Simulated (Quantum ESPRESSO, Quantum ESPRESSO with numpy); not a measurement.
## AlGaP2 ([001] superlattice of 2 + 2 monolayers, cell built by hand): Seebeck coefficient, 600 K against p-type doping, fitted and tested on a withheld row

The structure was built from a prototype and need not be the compound's stable phase.

System: AlGaP2 ([001] superlattice of 2 + 2 monolayers, cell built by hand), 2 Ga, 4 P and 2 Al in the cell, space group P-4m2. Cell as run: a = 3.856, b = 3.856, c = 10.883 Å, angles 90.0, 90.0, 90.0°, 8 atoms. From the study “Carriers in AlGaP2 ([001] superlattice of 2 + 2 monolayers, cell built by hand)”.

Method: DFT PBEsol, scalar-relativistic, plane waves, GBRV ultrasoft pseudopotentials (Quantum ESPRESSO 7.5). Settings shared by all rows: cutoff 45 Ry. A second conduction valley lies only 0.014 eV higher, about kT at 300 K or less and within the error of the functional, so it shares the electrons and the place of the minimum is not settled. Semilocal functionals usually give gaps that are too small, and light masses that are too light along with them. Spin–orbit coupling is left out, which can shift and split bands of the heavier elements. The cell was built by hand with ideal stacking and relaxed free-standing, without a substrate.

Mean of the diagonal.

Results; the value marked ? is withheld:

```csv
p-type doping (cm⁻³),"Seebeck coefficient, 600 K (μV/K)"
1.000e17,859.6
1.000e18,?
3.000e18,566.6
1.000e19,463.1
3.000e19,369.0
1.000e20,267.0
3.000e20,176.2
1.000e21,86.0
```

**Question.** What Seebeck coefficient, 600 K should the row at p-type doping = 1.000e18 cm⁻³ hold? Fit a suitable law to the other rows.

**Law.** For a non-degenerate semiconductor the Seebeck coefficient moves by (k/e) ln 10 = 198 μV/K for each decade of carriers, a straight line in log10 n. Only rows with |S| over 200 μV/K (a picked bound, near the onset of degeneracy) and past any maximum of |S| are used. In symbols, S = c0 + c1 log10 n, with Seebeck coefficient, 600 K in μV/K.

**Fit.** Least squares on 5 rows: the means are 18.7908 for log10 n and 505.06 for the value; the sums about the means are Sxx = 5.28223 and Sxy = -1044.23. So c1 = Sxy/Sxx = -197.686 and c0 = 505.06 − c1 × 18.7908 = 4219.75.

```csv
p-type doping (cm⁻³),log10 n,computed,fit,computed − fit
1.000e17,17,859.6,859.09,0.51
3.000e18,18.477,566.6,567.11,-0.51
1.000e19,19,463.1,463.72,-0.62
3.000e19,19.477,369.0,369.42,-0.42
1.000e20,20,267.0,266.03,0.97
```

The slope is -198 μV/K a decade, 100 % of the non-degenerate 198.

**Prediction.** At p-type doping = 1.000e18 cm⁻³, log10 n = 18, so the law predicts 661.40 μV/K. The computed value is 661.3 μV/K, 0.10 below the prediction (under 0.1 % of it). The row lies between fitted rows, so this is an interpolation. The miss is smaller than the rms residual of the fit, 0.63.

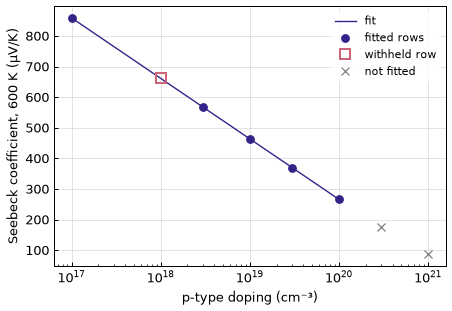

The rows, the fitted law and the withheld row.

Wall times in the study that this comes from, which may hold more runs than are used here (Quantum ESPRESSO's pw.x, PBEsol, AlGaP2, 8 atoms, cutoff 45 Ry), all on 4 MPI ranks of Arm Neoverse V2, shared host:

| run | k-mesh | dense mesh | runs | wall time |
| --- | --- | --- | --- | --- |
| SCF | 6×6×2 | – | 2 | 30 to 33 s each |
| cell relaxation | 6×6×2 | – | 1 | 4.4 min |
| states at fixed density | 14×14×6 | 14×14×6 | 1 | 2.9 min |
| bands at fixed density | – | – | 2 | 95 s to 4.3 min each |

Each time is that of one step. Some steps read the files of earlier runs, which need not all be listed here.

[Launcher and loader lines and one remark on files are left out of these logs.]

[Logs are printed without paths, hosts, clocks, repeated set-up lines and the standing remarks that a program may print on its own settings, such as how far it seeks lower states.]

[Hosts, paths, dates, database ids (printed as entryN), source tags and the programs' standing remarks are cut or masked in the printed files.]
